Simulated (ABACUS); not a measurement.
## Geometry relaxation, with input and output: PbHNO4 (part 1 of 3)

System: PbHNO4 (P1, 7 atoms in the cell).
Method: Kohn-Sham DFT of a periodic cell, PBE, PseudoDojo NC SR 0.4.1 PBE standard (ABACUS 3.10.1).

The structure was built on a prototype by a generator; it need not be a known phase. The run did not end well. It belongs to a series of runs on one base structure; here: strain_along_c = 0.03.

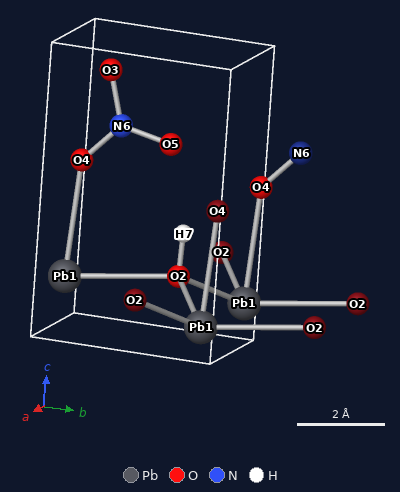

Figure 1. The starting structure (ball-and-stick view of the cell of the calculation, seen slightly off an axis; neighbours outside the cell are drawn fainter; atoms are numbered from 1 in the order of the input). An atom can appear more than once, as a periodic image.

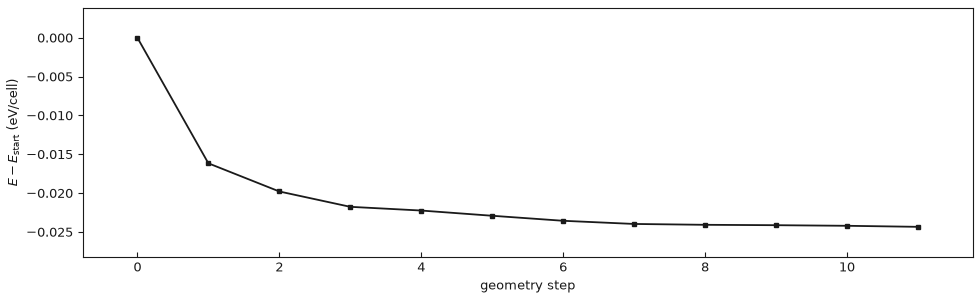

Figure 2. Progress of the relaxation, step by step (steps are counted from 0).

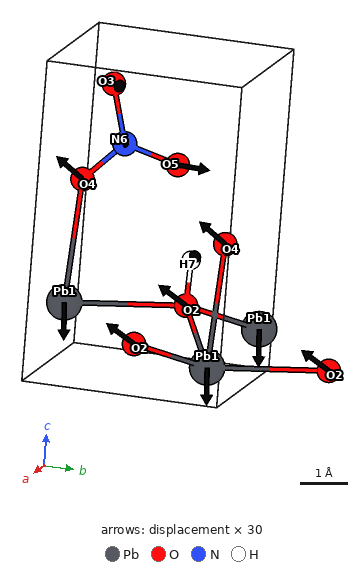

Figure 3. The starting structure with the displacements as black arrows, magnified 30 times (ball-and-stick view of the cell of the calculation, with bonded neighbours outside it, seen slightly off an axis). The run was cut off at its time limit before the relaxation converged, so the last structure is only a point on the way. The energy falls by 24.3 meV per cell of the calculation in 11 geometry steps. The largest force component goes from 1.1 to 0.058 eV/Å. Pressure: 0.01 GPa at the start and −0.98 GPa at the end. The largest move is that of Pb1, 0.028 Å. By element the largest moves are Pb 0.028 Å, O 0.025 Å, H 0.016 Å, N 0.004 Å. The cell doesn't change. Among the contacts that change: Pb1–O4 2.743 → 2.782 Å, Pb1–O2 2.514 → 2.545 Å, O5–N6 1.258 → 1.278 Å, O2–H7 1.010 → 1.001 Å. Among the angles that change: Pb1–O2–H7 98.6° → 100.8°. The space group stays P1 (No. 1). (Atoms are counted from 1 in the order of the input.)

The input that produced these results follows, with the program's output.

## Input
```python
"""Relaxation by an ASE optimiser with ABACUS as a small file-based calculator."""
import re
import subprocess
import spglib
from ase import Atoms
import numpy as np
from ase.calculators.calculator import Calculator, all_changes
from ase.io import read
from ase.optimize import LBFGS
from ase.stress import full_3x3_to_voigt_6_stress
from ase.units import Bohr, GPa

atoms = read("HPbNO4.cif")
cell, frac, numbers = spglib.standardize_cell((atoms.cell[:], atoms.get_scaled_positions(), atoms.numbers), to_primitive=True, symprec=1e-4)
atoms = Atoms(numbers=numbers, cell=cell, scaled_positions=frac, pbc=True)  # the primitive cell
atoms = atoms[(-atoms.numbers).argsort(kind="stable")]  # ABACUS lists atoms element by element
pseudo = {'Pb': 'Pb.upf', 'O': 'O.upf', 'N': 'N.upf', 'H': 'H.upf'}
orbital = {'Pb': 'Pb_confined-atom_8au_2s2p2d.orb', 'O': 'O_confined-atom_6au_2s2p1d.orb', 'N': 'N_confined-atom_6au_2s2p1d.orb', 'H': 'H_confined-atom_6au_2s1p.orb'}
magmoms = None
kmesh = [6, 5, 3]
params = {
    'suffix': 'HPbNO4',
    'calculation': 'scf',
    'basis_type': 'lcao',
    'pseudo_dir': './',
    'orbital_dir': './',
    'symmetry': 1,
    'dft_functional': 'pbe',
    'ecutwfc': 100,
    'pseudo_rcut': 7,
    'nspin': 1,
    'nbands': 27,
    'ks_solver': 'genelpa',
    'smearing_method': 'fd',
    'smearing_sigma': 0.00367493,
    'scf_thr': 1e-07,
    'scf_nmax': 100,
    'mixing_type': 'broyden',
    'mixing_beta': 0.7,
    'cal_force': 1,
    'cal_stress': 1,
    'out_mul': 1,
}


def write_input(atoms):
    symbols = atoms.get_chemical_symbols()
    elements = list(dict.fromkeys(symbols))
    lines = ["ATOMIC_SPECIES"] + [f"{e} {atoms.get_masses()[symbols.index(e)]:.4f} {pseudo[e]}" for e in elements]
    if orbital:
        lines += ["", "NUMERICAL_ORBITAL"] + [orbital[e] for e in elements]
    lines += ["", "LATTICE_CONSTANT", f"{1 / Bohr:.10f}", "", "LATTICE_VECTORS"]
    lines += [" ".join(f"{x:.10f}" for x in v) for v in atoms.cell]
    lines += ["", "ATOMIC_POSITIONS", "Direct"]
    for e in elements:
        lines += ["", e, "0.0", str(symbols.count(e))]
        for i, p in enumerate(atoms.get_scaled_positions(wrap=False)):
            if symbols[i] == e:
                mag = "" if magmoms is None else " mag " + " ".join(str(x) for x in (magmoms[i] if isinstance(magmoms[i], list) else [magmoms[i]]))
                lines.append(" ".join(f"{x:.10f}" for x in p) + " 1 1 1" + mag)
    open("STRU", "w").write("\n".join(lines) + "\n")
    open("KPT", "w").write("K_POINTS\n0\nGamma\n%d %d %d 0 0 0\n" % tuple(kmesh))
    open("INPUT", "w").write("INPUT_PARAMETERS\n" + "".join(f"{k:<20s}{v}\n" for k, v in params.items()))


class Abacus(Calculator):
    implemented_properties = ["energy", "free_energy", "forces", "stress"]

    def calculate(self, atoms=None, properties=("energy",), system_changes=all_changes):
        super().calculate(atoms, properties, system_changes)
        write_input(self.atoms)
        subprocess.run(['mpirun', '-np', '4', 'abacus'], check=True)
        log = open("OUT.HPbNO4/running_scf.log").read()
        if "charge density convergence is achieved" not in log:
            raise RuntimeError("SCF not converged")
        rows = lambda title, n: np.array([l.split()[-3:] for l in log.split(title)[-1].split("\n")[2:2 + n]], float)
        energy = float(re.findall(r"FINAL_ETOT_IS (\S+)", log)[-1])
        stress = -rows("TOTAL-STRESS", 3) / 10 * GPa  # ABACUS prints kbar, compression positive
        self.results = dict(energy=energy, free_energy=energy, forces=rows("TOTAL-FORCE", len(self.atoms)), stress=full_3x3_to_voigt_6_stress(stress))


atoms.calc = Abacus()
opt = LBFGS(atoms, logfile="opt.log", trajectory="relax.traj")
print("optimiser converged:", opt.run(fmax=0.02, steps=60))
```

## File HPbNO4.cif
```
data_HPbNO4
_cell_length_a 4.21589428
_cell_length_b 4.35193657
_cell_length_c 6.89588947
_cell_angle_alpha 91.90157399
_cell_angle_beta 107.29829108
_cell_angle_gamma 117.96693123
_space_group_name_H-M_alt 'P1'
_space_group_name_Hall 'P 1'
_space_group_IT_number 1
loop_
_space_group_symop_operation_xyz
'x,y,z'
loop_
_atom_site_label
_atom_site_type_symbol
_atom_site_symmetry_multiplicity
_atom_site_Wyckoff_symbol
_atom_site_fract_x
_atom_site_fract_y
_atom_site_fract_z
_atom_site_occupancy
H1 H 1 a 0.4805900000 0.6820200000 0.3720400000 1
Pb1 Pb 1 a 0.9722200000 0.9287200000 0.1164800000 1
N1 N 1 a 0.4415900000 0.2886100000 0.6982900000 1
O1 O 1 a 0.3848700000 0.6505600000 0.2159500000 1
O2 O 1 a 0.5001100000 0.2238000000 0.8870500000 1
O3 O 1 a 0.2304000000 0.0357600000 0.5414400000 1
O4 O 1 a 0.5999900000 0.6063300000 0.6772500000 1
```

## File INPUT
```
INPUT_PARAMETERS
suffix              HPbNO4
calculation         scf
basis_type          lcao
pseudo_dir          ./
orbital_dir         ./
symmetry            1
dft_functional      pbe
ecutwfc             100
pseudo_rcut         7
nspin               1
nbands              27
ks_solver           genelpa
smearing_method     fd
smearing_sigma      0.00367493
scf_thr             1e-07
scf_nmax            100
mixing_type         broyden
mixing_beta         0.7
cal_force           1
cal_stress          1
out_mul             1
```

## File STRU
```
ATOMIC_SPECIES
Pb 207.2000 Pb.upf
O 15.9990 O.upf
N 14.0070 N.upf
H 1.0080 H.upf

NUMERICAL_ORBITAL
Pb_confined-atom_8au_2s2p2d.orb
O_confined-atom_6au_2s2p1d.orb
N_confined-atom_6au_2s2p1d.orb
H_confined-atom_6au_2s1p.orb

LATTICE_CONSTANT
1.8897261258

LATTICE_VECTORS
4.2158942800 0.0000000000 0.0000000000
-2.0408923709 3.8437104781 0.0000000000
-2.0504678879 -1.3478150544 6.4445533284

ATOMIC_POSITIONS
Direct

Pb
0.0
1
0.9721620162 0.9283867530 0.1123949273 1 1 1

O
0.0
4
0.3822821308 0.6449455092 0.2172276037 1 1 1
0.5056018152 0.2278637596 0.8875478484 1 1 1
0.2286971891 0.0303746468 0.5435254651 1 1 1
0.6022585670 0.6127645911 0.6772947954 1 1 1

N
0.0
1
0.4428579924 0.2896915751 0.6982547093 1 1 1

H
0.0
1
0.4759102893 0.6817731652 0.3722546509 1 1 1
```

## File KPT
```
K_POINTS
0
Gamma
6 5 3 0 0 0
```

Launch command:
```bash
OMP_NUM_THREADS=1 python run_abacus.py > log
```

## The program's output
```
ABACUS v3.10.1

               Atomic-orbital Based Ab-initio Computation at UStc

 ------------------------------------------------------------------------------------

 READING GENERAL INFORMATION
                           global_out_dir = OUT.HPbNO4/
                           global_in_card = INPUT
                               pseudo_dir = ./
                              orbital_dir = ./
                                    DSIZE = 4
                                    GSIZE = 1

 READING UNITCELL INFORMATION
                                    ntype = 4
                  lattice constant (Bohr) = 1.88973
              lattice constant (Angstrom) = 1

 READING ATOM TYPE 1
                               atom label = Pb
                      L=0, number of zeta = 2
                      L=1, number of zeta = 2
                      L=2, number of zeta = 2
             number of atom for this type = 1

 READING ATOM TYPE 2
                               atom label = O
                      L=0, number of zeta = 2
                      L=1, number of zeta = 2
                      L=2, number of zeta = 1
             number of atom for this type = 4

 READING ATOM TYPE 3
                               atom label = N
                      L=0, number of zeta = 2
                      L=1, number of zeta = 2
                      L=2, number of zeta = 1
             number of atom for this type = 1

 READING ATOM TYPE 4
                               atom label = H
                      L=0, number of zeta = 2
                      L=1, number of zeta = 1
             number of atom for this type = 1

                        TOTAL ATOM NUMBER = 7
DIRECT COORDINATES
    atom                   x                   y                   z     mag                  vx                  vy                  vz
taud_Pb1            0.9721620162        0.9283867530        0.1123949273  0.0000        0.0000000000        0.0000000000        0.0000000000
taud_O1            0.3822821308        0.6449455092        0.2172276037  0.0000        0.0000000000        0.0000000000        0.0000000000
taud_O2            0.5056018152        0.2278637596        0.8875478484  0.0000        0.0000000000        0.0000000000        0.0000000000
taud_O3            0.2286971891        0.0303746468        0.5435254651  0.0000        0.0000000000        0.0000000000        0.0000000000
taud_O4            0.6022585670        0.6127645911        0.6772947954  0.0000        0.0000000000        0.0000000000        0.0000000000
taud_N1            0.4428579924        0.2896915751        0.6982547093  0.0000        0.0000000000        0.0000000000        0.0000000000
taud_H1            0.4759102893        0.6817731652        0.3722546509  0.0000        0.0000000000        0.0000000000        0.0000000000

                          Volume (Bohr^3) = 704.741
                             Volume (A^3) = 104.432

 Lattice vectors: (Cartesian coordinate: in unit of a_0)
             +4.21589                  +0                  +0
             -2.04089            +3.84371                  +0
             -2.05047            -1.34782            +6.44455
 Reciprocal vectors: (Cartesian coordinate: in unit of 2 pi/a_0)
            +0.237198           +0.125945           +0.101809
                   -0           +0.260165           +0.054411
                   +0                  -0            +0.15517
 The esolver type has been set to : ksdft_lcao

                PAO radial cut off (Bohr) = 7

 Read in pseudopotential file is Pb.upf
                     pseudopotential type = NC
          exchange-correlation functional = PBE
                 nonlocal core correction = 1
                        valence electrons = 14
                                     lmax = 2
                           number of zeta = 3
                     number of projectors = 6
                           L of projector = 0
                           L of projector = 0
                           L of projector = 1
                           L of projector = 1
                           L of projector = 2
                           L of projector = 2
                PAO radial cut off (Bohr) = 7

 Read in pseudopotential file is O.upf
                     pseudopotential type = NC
          exchange-correlation functional = PBE
                 nonlocal core correction = 1
                        valence electrons = 6
                                     lmax = 2
                           number of zeta = 2
                     number of projectors = 5
                           L of projector = 0
                           L of projector = 0
                           L of projector = 1
                           L of projector = 1
                           L of projector = 2
                PAO radial cut off (Bohr) = 7

 Read in pseudopotential file is N.upf
                     pseudopotential type = NC
          exchange-correlation functional = PBE
                 nonlocal core correction = 1
                        valence electrons = 5
                                     lmax = 1
                           number of zeta = 2
                     number of projectors = 4
                           L of projector = 0
                           L of projector = 0
                           L of projector = 1
                           L of projector = 1
                PAO radial cut off (Bohr) = 7

 Read in pseudopotential file is H.upf
                     pseudopotential type = NC
          exchange-correlation functional = PBE
                 nonlocal core correction = 0
                        valence electrons = 1
                                     lmax = 1
                           number of zeta = 1
                     number of projectors = 3
                           L of projector = 0
                           L of projector = 0
                           L of projector = 1
     initial pseudo atomic orbital number = 30

 SETUP THE ELECTRONS NUMBER
            electron number of element Pb = 14
      total electron number of element Pb = 14
             electron number of element O = 6
       total electron number of element O = 24
             electron number of element N = 5
       total electron number of element N = 5
             electron number of element H = 1
       total electron number of element H = 1
            AUTOSET number of electrons:  = 44
                           occupied bands = 22
                                   NLOCAL = 88
                                   NBANDS = 27
                                   NBANDS = 27
                                   NLOCAL = 88

%%%%%%%%%%%%%%%%%%%%%%%%%%%%%%%%%%%%%%%%%%%%%%%%%%%%%%%%%%%%%%%%%%%%%%%%%%%%%%%%%%%%%%%%%%%%%%%%%%%%%%%%%%
 Warning: the number of valence electrons in pseudopotential > 4 for Pb: [Xe] 4f14 5d10 6s2 6p2
 Pseudopotentials with additional electrons can yield (more) accurate outcomes, but may be less efficient.
 If you're confident that your chosen pseudopotential is appropriate, you can safely ignore this warning.
%%%%%%%%%%%%%%%%%%%%%%%%%%%%%%%%%%%%%%%%%%%%%%%%%%%%%%%%%%%%%%%%%%%%%%%%%%%%%%%%%%%%%%%%%%%%%%%%%%%%%%%%%%

 SETUP THE PLANE WAVE BASIS
 energy cutoff for charge/potential (unit:Ry) = 400
            fft grid for charge/potential = [ 54, 54, 90 ]
                        fft grid division = [ 3, 3, 3 ]
        big fft grid for charge/potential = [ 18, 18, 30 ]
                                     nbxx = 2592
                                     nrxx = 69984

 SETUP PLANE WAVES FOR CHARGE/POTENTIAL
                    number of plane waves = 95203
                         number of sticks = 1847

 PARALLEL PW FOR CHARGE/POTENTIAL
     PROC   COLUMNS(POT)             PW
        1            461          23801
        2            462          23800
        3            462          23800
        4            462          23802
 --------------- sum -------------------
        4           1847          95203
                            number of |g| = 21210
                                  max |g| = 36.181
                                  min |g| = 0.0749721

----------- Double Check Mixing Parameters Begin ------------
mixing_type: broyden
mixing_beta: 0.7
mixing_gg0: 1
mixing_gg0_min: 0.1
mixing_ndim: 8
----------- Double Check Mixing Parameters End ------------

 LATTICE VECTORS: (CARTESIAN COORDINATE: IN UNIT OF A0)
             +4.21589                  +0                  +0
             -2.04089            +3.84371                  +0
             -2.05047            -1.34782            +6.44455
                       right hand lattice = 1
                                   NORM_A = 4.21589
                                   NORM_B = 4.35194
                                   NORM_C = 6.89589
                           ALPHA (DEGREE) = 91.9016
                           BETA  (DEGREE) = 107.298
                           GAMMA (DEGREE) = 117.967

 The lattice vectors have been changed (STRU_SIMPLE.cif)

(for optimal symmetric configuration:)
                             BRAVAIS TYPE = 14
                     BRAVAIS LATTICE NAME = 14. Triclinic cell
                                    ibrav = 14
                                    IBRAV = 14
                                  BRAVAIS = TRICLINIC CELL
                       LATTICE CONSTANT A = 7.45773
                                B/A RATIO = 0.565306
                                C/A RATIO = 0.926839
                               COS(ALPHA) = 0.0180168
                                COS(BETA) = 0.201545
                               COS(GAMMA) = 0.85695
Original cell was already a primitive cell.
                        ROTATION MATRICES = 2
              PURE POINT GROUP OPERATIONS = 1
                   SPACE GROUP OPERATIONS = 1
                              POINT GROUP = C_1
               POINT GROUP IN SPACE GROUP = C_1
```

Hardware: the PBE relaxation behind this (7 atoms in its input) was stopped at its time limit on 4 MPI ranks of AMD EPYC 7R43 (Zen 3).
